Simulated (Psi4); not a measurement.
# IF: energy and gradient calculation

System: IF (iodine monofluoride), SMILES FI.
Method: SOGGA11-X/def2-QZVP, RKS, core potentials def2 (Psi4 1.11).

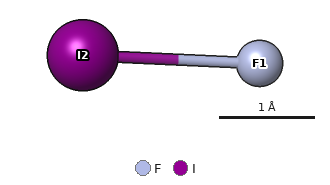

*The structure as given in the input (ball-and-stick view, seen at an oblique angle; atoms are numbered from 1 in the order of the input).*

Bond lengths as drawn: F–I 1.91 Å.

Input (job.inp):
```
memory 1600 MB

molecule {
  0 1
  F
  I 1 1.909759
  units angstrom
  symmetry c1
}

set basis def2-QZVP

e, wfn = gradient('sogga11-x', return_wfn=True)
```

Launched with:
```bash
psi4 -n 1 job.inp job.out
```

What the program printed:
```
Psi4 1.11 release

gradient() will perform analytic gradient computation.

   => Loading Basis Set <=

    Name: DEF2-QZVP
    Role: ORBITAL
    Keyword: BASIS

    !!!  WARNING: ECP capability is in beta. Please check occupations closely.  !!!

         ---------------------------------------------------------
                                   SCF
                              RKS Reference
                        1 Threads,   1525 MiB Core
         ---------------------------------------------------------

  ==> Geometry <==

    Molecular point group: c1
    Full point group: C_inf_v

    Geometry (in Angstrom), charge = 0, multiplicity = 1:

       Center              X                  Y                   Z               Mass
    ------------   -----------------  -----------------  -----------------  -----------------
         F            0.000000000000     0.000000000000    -1.661084178410    18.998403162730
         I            0.000000000000     0.000000000000     0.248674821590   126.904471900000

  Running in c1 symmetry.

  Rotational constants: A = ************  B =      0.27971  C =      0.27971 [cm^-1]
  Rotational constants: A = ************  B =   8385.51795  C =   8385.51795 [MHz]
  Nuclear repulsion =   62.345496159855777

  Charge       = 0
  Multiplicity = 1
  Electrons    = 34
  Nalpha       = 17
  Nbeta        = 17

  ==> Algorithm <==

  SCF Algorithm Type is DF.
  DIIS enabled.
  MOM disabled.
  Fractional occupation disabled.
  Guess Type is SAD.
  Energy threshold   = 1.00e-08
  Density threshold  = 1.00e-08
  Integral threshold = 1.00e-12

  ==> Primary Basis <==

  Basis Set: DEF2-QZVP
    Blend: DEF2-QZVP
    Number of shells: 39
    Number of basis functions: 139
    Number of Cartesian functions: 176
    Spherical Harmonics?: true
    Max angular momentum: 4

  Core potential: DEF2-QZVP
    Number of shells: 4
    Number of ECP primitives: 29
    Number of ECP core electrons: 28
    Max angular momentum: 3

  ==> DFT Potential <==

   => LibXC <=

    Version 7.1.2

   => Composite Functional: SOGGA11-X <=

   SOGGA11-X Hybrid Exchange-Correlation Functional

    Deriv               =              1
    GGA                 =           TRUE
    Meta                =          FALSE

    Exchange Hybrid     =           TRUE
    MP2 Hybrid          =          FALSE

   => Exchange Functionals <=

    1.0000   XC_HYB_GGA_X_SOGGA11_X

   => Exact (HF) Exchange <=

    0.4015               HF

   => Correlation Functionals <=

    1.0000   XC_GGA_C_SOGGA11_X

   => LibXC Density Thresholds  <==

    XC_GGA_C_SOGGA11_X:  1.00E-14
    XC_HYB_GGA_X_SOGGA11_X:  1.00E-15

   => Molecular Quadrature <=

    Radial Scheme          =       TREUTLER
    Pruning Scheme         =           NONE
    Nuclear Scheme         =       TREUTLER

    Blocking Scheme        =         OCTREE
    BS radius alpha        =              1
    Pruning alpha          =              1
    Radial Points          =             75
    Spherical Points       =            302
    Total Points           =          42872
    Total Blocks           =            400
    Max Points             =            253
    Max Functions          =            139
    Weights Tolerance      =       1.00E-15

   => Loading Basis Set <=

    Name: (DEF2-QZVP AUX)
    Role: JKFIT
    Keyword: DF_BASIS_SCF

  ==> Integral Setup <==

  DFHelper Memory: AOs need 0.048 GiB; user supplied 0.975 GiB.
  SCF_SUBTYPE=INCORE selected. In-core MEM_DF algorithm will be used.
  Using in-core AOs.

  ==> MemDFJK: Density-Fitted J/K Matrices <==

    J tasked:                   Yes
    K tasked:                   Yes
    wK tasked:                   No
    Memory [MiB]:               998
    Algorithm:                 Core
    Schwarz Cutoff:           1E-12
    Mask sparsity (%):       0.8178
    Fitting Condition:        1E-10

   => Auxiliary Basis Set <=

  Basis Set: (DEF2-QZVP AUX)
    Blend: DEF2-UNIVERSAL-JKFIT
    Number of shells: 71
    Number of basis functions: 295
    Number of Cartesian functions: 402
    Spherical Harmonics?: true
    Max angular momentum: 5

  Cached 100.0% of DFT collocation blocks in 0.143 [GiB].

  Minimum eigenvalue in the overlap matrix is 9.3891430394E-04.
  Reciprocal condition number of the overlap matrix is 1.8265716011E-04.
    Using symmetric orthogonalization.

  ==> Pre-Iterations <==

  SCF Guess: Superposition of Atomic Densities via on-the-fly atomic UHF (no occupation information).

   -------------------------
    Irrep   Nso     Nmo
   -------------------------
     A        139     139
   -------------------------
    Total     139     139
   -------------------------

  ==> Iterations <==

                           Total Energy        Delta E     RMS |[F,P]|

   @DF-RKS iter SAD:  -394.81224579733100   -3.94812e+02   0.00000e+00
   @DF-RKS iter   1:  -397.22280166626547   -2.41056e+00   7.06496e-03 ADIIS/DIIS
   @DF-RKS iter   2:  -397.40722326211903   -1.84422e-01   6.12990e-03 ADIIS/DIIS
   @DF-RKS iter   3:  -397.59624464394574   -1.89021e-01   1.15034e-03 ADIIS/DIIS
   @DF-RKS iter   4:  -397.60103519236986   -4.79055e-03   6.14389e-04 ADIIS/DIIS
   @DF-RKS iter   5:  -397.60331354345084   -2.27835e-03   9.45339e-05 DIIS
   @DF-RKS iter   6:  -397.60335844475316   -4.49013e-05   3.08951e-05 DIIS
   @DF-RKS iter   7:  -397.60336290246499   -4.45771e-06   4.10803e-06 DIIS
   @DF-RKS iter   8:  -397.60336303332411   -1.30859e-07   9.12648e-07 DIIS
   @DF-RKS iter   9:  -397.60336304324966   -9.92554e-09   1.23655e-07 DIIS
   @DF-RKS iter  10:  -397.60336304350761   -2.57955e-10   3.38746e-08 DIIS
   @DF-RKS iter  11:  -397.60336304352683   -1.92131e-11   1.26678e-08 DIIS
   @DF-RKS iter  12:  -397.60336304353024   -3.41061e-12   6.28791e-09 DIIS
  Energy and wave function converged.

  ==> Post-Iterations <==

   Electrons on quadrature grid:
      Ntotal   =   34.0000129029 ; deviation = 1.290e-05

    Orbital Energies [Eh]
    ---------------------

    Doubly Occupied:

       1A    -25.110534     2A     -7.138013     3A     -5.126713
       4A     -5.105990     5A     -5.105990     6A     -2.087006
       7A     -2.079348     8A     -2.079348     9A     -2.060231
      10A     -2.060231    11A     -1.303469    12A     -0.782036
      13A     -0.526006    14A     -0.509553    15A     -0.509553
      16A     -0.324897    17A     -0.324897

    Virtual:

      18A     -0.108199    19A      0.083426    20A      0.138101
      21A      0.138101    22A      0.157903    23A      0.174514
      24A      0.174519    25A      0.208336    26A      0.208336
      27A      0.238528    28A      0.397670    29A      0.446737
      30A      0.446737    31A      0.602274    32A      0.602278
      33A      0.623764    34A      0.623764    35A      0.656414
      36A      0.656414    37A      0.710309    38A      0.728019
      39A      0.782592    40A      0.782592    41A      0.784790
      42A      0.808828    43A      0.808829    44A      0.834320
      45A      0.834320    46A      0.915428    47A      1.140290
      48A      1.241024    49A      1.241034    50A      1.280574
      51A      1.280574    52A      1.302667    53A      1.302667
      54A      1.321329    55A      1.439626    56A      1.439634
      57A      1.607231    58A      1.607231    59A      1.739696
      60A      1.759183    61A      1.759183    62A      1.849841
      63A      1.849841    64A      1.863771    65A      1.863775
      66A      1.945944    67A      1.945967    68A      2.118916
      69A      2.359798    70A      2.359798    71A      2.480656
      72A      2.621398    73A      2.621399    74A      2.721951
      75A      2.721951    76A      2.778354    77A      2.845141
      78A      3.067116    79A      3.067116    80A      3.231755
      81A      3.293013    82A      3.293013    83A      3.305001
      84A      3.305005    85A      3.314476    86A      3.314476
      87A      3.681692    88A      4.162603    89A      4.236285
      90A      4.236285    91A      4.308175    92A      4.308215
      93A      4.528680    94A      4.528680    95A      4.917399
      96A      5.084861    97A      5.084947    98A      5.475052
      99A      5.475052   100A      5.850726   101A      6.394476
     102A      6.394476   103A      7.168684   104A     11.410802
     105A     11.410802   106A     11.445011   107A     11.481963
     108A     11.482102   109A     11.509077   110A     11.509077
     111A     11.529986   112A     11.535221   113A     11.549330
     114A     11.549330   115A     11.559959   116A     11.560005
     117A     11.690065   118A     11.690065   119A     11.900989
     120A     14.132113   121A     14.694403   122A     14.694403
     123A     14.719521   124A     14.720355   125A     14.850672
     126A     14.850672   127A     14.899944   128A     15.347489
     129A     15.959342   130A     15.960220   131A     16.199680
     132A     16.199680   133A     16.621724   134A     39.629623
     135A     39.629623   136A     39.726618   137A     54.321802
     138A     78.305179   139A    285.851506

    Final Occupation by Irrep:
              A
    DOCC [    17 ]
    NA   [    17 ]
    NB   [    17 ]

  @DF-RKS Final Energy:  -397.60336304353024

   => Energetics <=

    Nuclear Repulsion Energy =             62.3454961598557773
    One-Electron Energy =                -781.0877889929006415
    Two-Electron Energy =                 341.3299030960226901
    DFT Exchange-Correlation Energy =     -20.1909733065080594
    Empirical Dispersion Energy =           0.0000000000000000
    VV10 Nonlocal Energy =                  0.0000000000000000
    Total Energy =                       -397.6033630435302371

Computation Completed

Properties will be evaluated at   0.000000,   0.000000,   0.000000 [a0]

Properties computed using the SCF density matrix

 Multipole Moments:

 ------------------------------------------------------------------------------------
     Multipole            Electronic (a.u.)      Nuclear  (a.u.)        Total (a.u.)
 ------------------------------------------------------------------------------------

 L = 1.  Multiply by 2.5417464519 to convert [e a0] to [Debye]
 Dipole X            :         -0.0000000            0.0000000           -0.0000000
 Dipole Y            :          0.0000000            0.0000000            0.0000000
 Dipole Z            :         17.2644271          -16.5027648            0.7616623
 Magnitude           :                                                    0.7616623

 ------------------------------------------------------------------------------------

	total time  =          6 seconds =       0.10 minutes

         ------------------------------------------------------------
                                   SCF GRAD
         ------------------------------------------------------------

  ==> Geometry <==

    Molecular point group: c1
    Full point group: C_inf_v

    Geometry (in Angstrom), charge = 0, multiplicity = 1:

       Center              X                  Y                   Z               Mass
    ------------   -----------------  -----------------  -----------------  -----------------
         F            0.000000000000     0.000000000000    -1.661084178410    18.998403162730
         I            0.000000000000     0.000000000000     0.248674821590   126.904471900000

  Nuclear repulsion =   62.345496159855777

  ==> Basis Set <==

  Basis Set: DEF2-QZVP
    Blend: DEF2-QZVP
    Number of shells: 39
    Number of basis functions: 139
    Number of Cartesian functions: 176
    Spherical Harmonics?: true
    Max angular momentum: 4

  Core potential: DEF2-QZVP
    Number of shells: 4
    Number of ECP primitives: 29
    Number of ECP core electrons: 28
    Max angular momentum: 3

  ==> DFJKGrad: Density-Fitted SCF Gradients <==

    Gradient:                    1
    J tasked:                  Yes
    K tasked:                  Yes
    wK tasked:                  No
    Integrals threads:           1
    Memory [MiB]:             1144
    Schwarz Cutoff:          1E-12
    Fitting Condition:       1E-10

   => Auxiliary Basis Set <=

  Basis Set: (DEF2-QZVP AUX)
    Blend: DEF2-UNIVERSAL-JKFIT
    Number of shells: 71
    Number of basis functions: 295
    Number of Cartesian functions: 402
    Spherical Harmonics?: true
    Max angular momentum: 5

  ==> DFT Potential <==

   => LibXC <=

    Version 7.1.2

   => Composite Functional: SOGGA11-X <=

   SOGGA11-X Hybrid Exchange-Correlation Functional

    Deriv               =              1
    GGA                 =           TRUE
    Meta                =          FALSE

    Exchange Hybrid     =           TRUE
    MP2 Hybrid          =          FALSE

   => Exchange Functionals <=

    1.0000   XC_HYB_GGA_X_SOGGA11_X

   => Exact (HF) Exchange <=

    0.4015               HF

   => Correlation Functionals <=

    1.0000   XC_GGA_C_SOGGA11_X

   => LibXC Density Thresholds  <==

    XC_GGA_C_SOGGA11_X:  1.00E-14
    XC_HYB_GGA_X_SOGGA11_X:  1.00E-15

   => Molecular Quadrature <=

    Radial Scheme          =       TREUTLER
    Pruning Scheme         =           NONE
    Nuclear Scheme         =       TREUTLER

    Blocking Scheme        =         OCTREE
    BS radius alpha        =              1
    Pruning alpha          =              1
    Radial Points          =             75
    Spherical Points       =            302
    Total Points           =          42872
    Total Blocks           =            400
    Max Points             =            253
    Max Functions          =            139
    Weights Tolerance      =       1.00E-15

  -Total Gradient:
     Atom            X                  Y                   Z
    ------   -----------------  -----------------  -----------------
       1       -0.000000026754     0.000000013322    -0.006426463180
       2        0.000000026734    -0.000000013311     0.007191114135

	total time  =          4 seconds =       0.07 minutes

    Psi4 run time: 0:00:09.90
```

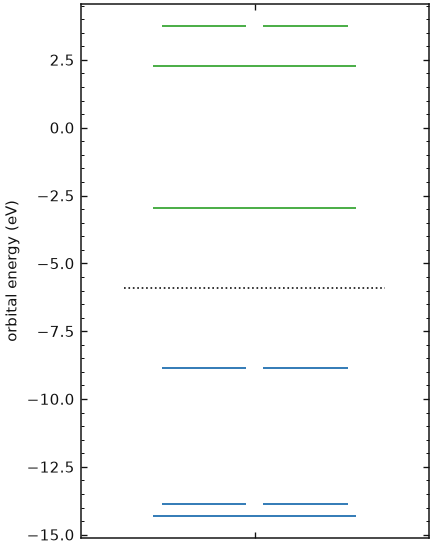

*Orbital energies near the frontier; the dotted line parts filled from empty levels, and levels within 0.02 eV of each other stand side by side.*

Highest filled −8.84 eV, lowest empty −2.94 eV, 5.90 eV apart.

Key numbers:

- outcome: converged
- total energy: −397.603363 hartree
- basis functions: 139
- largest force: 0.370 eV/Å
- HOMO: −8.84 eV
- LUMO: −2.94 eV
- dipole moment: 1.94 D
- hardware: 1 thread of Intel Xeon @ 2.50GHz (Skylake/Cascade Lake), 16 GiB of memory available, shared host
- wall time: 11 s
- peak memory: 0.44 GiB
